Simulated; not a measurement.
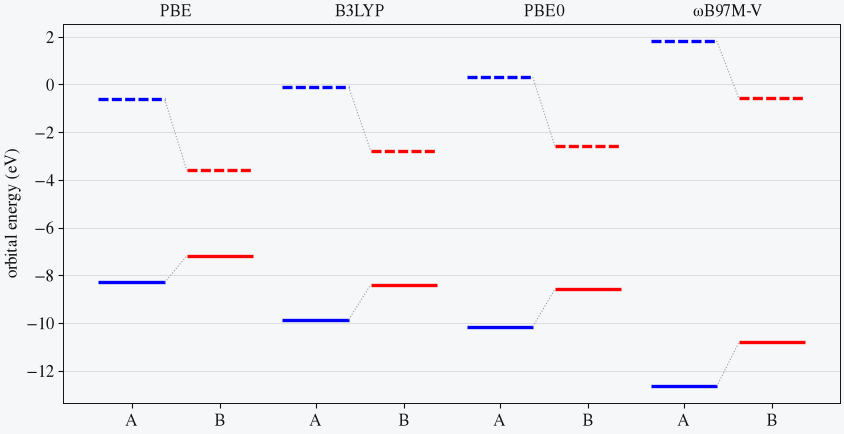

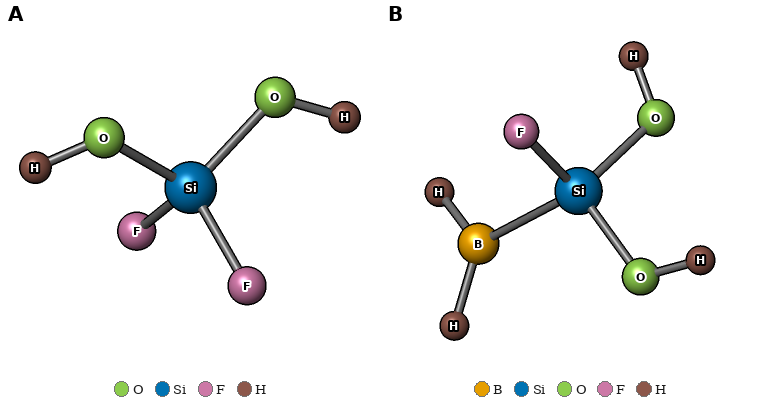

One change: A, SiH₂O₂F₂ (SMILES O[Si](O)(F)F), becomes B, BSiH₄O₂F (SMILES B[Si](O)(O)F). F on Si is replaced by BH₂. HOMO (solid) and LUMO (dashed) computed in def2-TZVPP at PBE0-D4/def2-TZVP geometries, both minima by their frequencies, gas phase. Empty levels above zero depend strongly on the basis.

What does the change do to HOMO and LUMO?

PBE: the HOMO rises by 1.12 eV, the LUMO falls by 2.98 eV, and the separation goes from 7.67 to 3.58 eV. B3LYP: the HOMO rises by 1.47 eV, the LUMO falls by 2.68 eV, and the separation goes from 9.75 to 5.60 eV. PBE0: the HOMO rises by 1.57 eV, the LUMO falls by 2.88 eV, and the separation goes from 10.46 to 6.01 eV. ωB97M-V: the HOMO rises by 1.83 eV, the LUMO falls by 2.40 eV, and the separation goes from 14.47 to 10.24 eV.

Do the functionals agree on the effect?

They agree on the direction for both levels; the HOMO shift lies between 1.12 and 1.83 eV and the LUMO shift between −2.98 and −2.40 eV, while the separations themselves differ by up to 6.8 eV between functionals.
